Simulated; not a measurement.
Single-point calculation, with input and output: P₄

P₄, SMILES p12p3p1p23, computed with CCSD(T)/def2-SVP, RHF.

The geometry comes from this level: PBE0-D4/def2-TZVP.

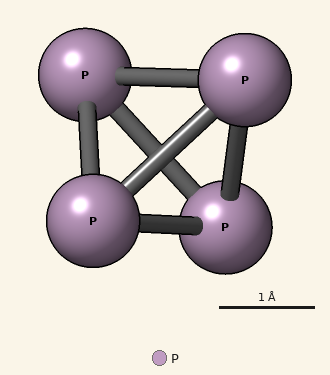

Fig. 1: The structure as given in the input (ball-and-stick view, seen at an oblique angle).

The input
```yaml
crystal:
  periodic: [false, false, false]
  atoms:
    - {symbol: P, position_ang: [-0.724800, -0.100000, 1.119400]}
    - {symbol: P, position_ang: [1.294900, 0.109800, 0.315700]}
    - {symbol: P, position_ang: [-0.185000, -1.091700, -0.749800]}
    - {symbol: P, position_ang: [-0.385100, 1.081900, -0.685200]}
basis:
  gaussian:
    orbitals: def2-SVP
total_charge: 0
magnetization:
  spin_polarized: false
correlation:
  method: ccsd_t
```

Launched with:
```bash
dft run molecule.yaml --threads 1 --pin off --max-ram 2610MiB --events-out events.jsonl --progress --plain --runs-dir runs
```

Output
```
Functional definition: HF
  name "HF"
  exchange = exact_x
  correlation = 0
632 factors; integrals over basis functions are off by at most 1.1e-3 eV
mean field evaluation 1: about -37075.9808 eV, gradient 1.2e1 eV
mean field evaluation 2: about -37075.9921 eV, gradient 1.2e1 eV
mean field evaluation 4: about -37076.6915 eV, gradient 1.8e0 eV
mean field evaluation 8: about -37076.7233 eV, gradient 1.9e-2 eV
mean field evaluation 16: about -37076.7122 eV, gradient 3.7e-1 eV
mean field -37076.72327829 eV, -1362.5444489713 hartree, gradient 2.0e-6 eV, S^2 0.000000; 0 other end points of the search recorded, 0 dependent functions left out
20 core orbitals not correlated: weight in the atoms' cores, before any rotation towards them, 1.000 or more for the frozen orbitals, at most 0.000 for the correlated occupied ones
reference -37076.72327829 eV, -1362.5444489713 hartree; 10, 10 occupied and 42, 42 virtual orbitals, 632 factors
second order -12.28013789 eV of doubles, -0.00000000 eV of singles
cycle   1  -12.37168987 eV  change   -9.2e-2 eV  update   1.2e-1
cycle   2  -12.87801993 eV  change   -5.1e-1 eV  update   3.6e-2
cycle   3  -12.96254628 eV  change   -8.5e-2 eV  update   1.6e-2
cycle   4  -12.95948385 eV  change    3.1e-3 eV  update   4.3e-3
cycle   5  -12.96094624 eV  change   -1.5e-3 eV  update   1.4e-3
cycle   6  -12.95994155 eV  change    1.0e-3 eV  update   4.2e-4
cycle   7  -12.95992064 eV  change    2.1e-5 eV  update   1.2e-4
cycle   8  -12.95990480 eV  change    1.6e-5 eV  update   2.9e-5
cycle   9  -12.95988142 eV  change    2.3e-5 eV  update   7.3e-6
perturbative correction -0.76009085 eV, -0.0279328236 hartree
Total energy: -37090.44325056 eV, -1363.0486486526 hartree
```

Results in brief

```json
{"quantity": "outcome", "value": "converged"}
{"quantity": "total energy", "value": "−1363.048649 hartree"}
{"quantity": "SCF energy", "value": "−1362.544449 hartree"}
{"quantity": "MP2 energy", "value": "−1362.995736 hartree"}
{"quantity": "CCSD energy", "value": "−1363.020716 hartree"}
{"quantity": "correlation energy", "value": "−0.504200 hartree"}
{"quantity": "(T) correction", "value": "−0.027933 hartree"}
{"quantity": "basis functions", "value": "72"}
{"quantity": "T1 diagnostic", "value": "0.017"}
{"quantity": "SCF solution under orbital rotations", "value": "stable"}
{"quantity": "hardware", "value": "1 thread of Arm Neoverse V1, 24 GiB of memory available, shared host"}
{"quantity": "wall time", "value": "1.8 s"}
{"quantity": "peak memory", "value": "0.14 GiB"}
```
